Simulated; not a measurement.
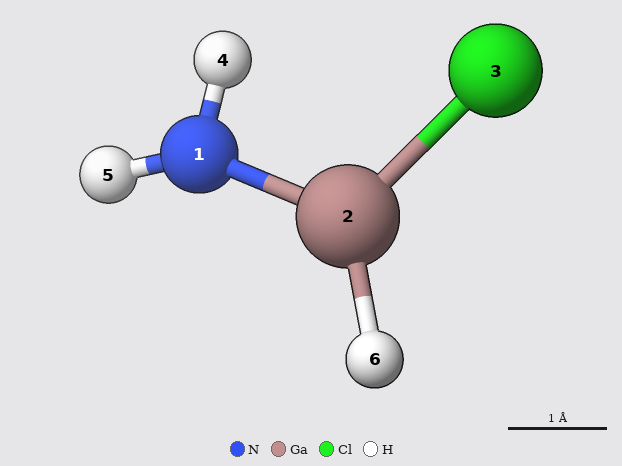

(Drawn from a calculation with the program.)

Orthographic view with a scale bar. Geometry: moved along internal coordinates away from the minimum.

Give an XYZ file in the frame of the picture: x to the right, y up, z towards the viewer, origin at the mean of the atomic positions.

```xyz
6
ClGaH3N
N   -0.95   0.19  -0.40
Ga   0.58  -0.45   0.31
Cl   2.10   1.05   0.59
H   -0.71   1.16  -0.50
H   -1.88  -0.02  -0.71
H    0.85  -1.92   0.71
```

Time and hardware: the run behind this (6 atoms in its input) took 1.5 s of wall time on 2 threads (processor not recorded). The program was a development build.
